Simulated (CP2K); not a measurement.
# 2-methylimidazole: bond lengths and angles

2-methylimidazole (C₄H₆N₂), its geometry optimised with PBE in CP2K. Hydrogen atoms carry no label.

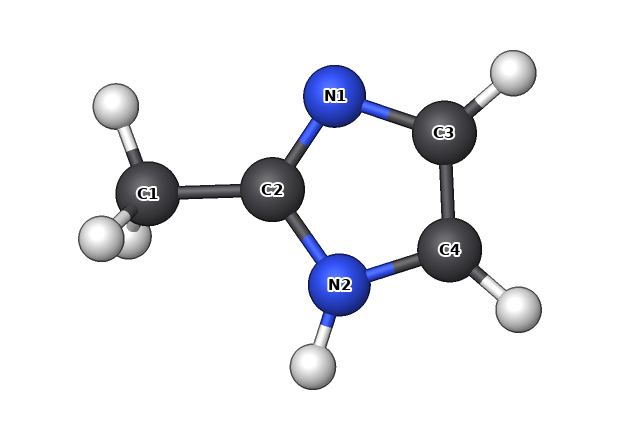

All atoms other than hydrogen lie in one plane, to within 0.01 Å. Among the bonds without hydrogen the shortest is a C–N bond with 1.327 Å, the longest a C–C bond with 1.492 Å.

| bond | length (Å) |
| --- | --- |
| C1–C2 | 1.492 |
| C2–N1 | 1.327 |
| C2–N2 | 1.376 |
| N1–C3 | 1.382 |
| C3–C4 | 1.376 |
| C4–N2 | 1.384 |

```
   angle  degrees
C1–C2–N1    126.1
C1–C2–N2    123.5
N1–C2–N2    110.4
C2–N1–C3    106.0
N1–C3–C4    110.7
C3–C4–N2    104.8
C2–N2–C4    108.1
```

Measured cost: 2.2 min on 2 threads of Arm Neoverse V2, shared host (CP2K, relaxation, PBE, C4H6N2, 12 atoms, basis TZV2P-MOLOPT).
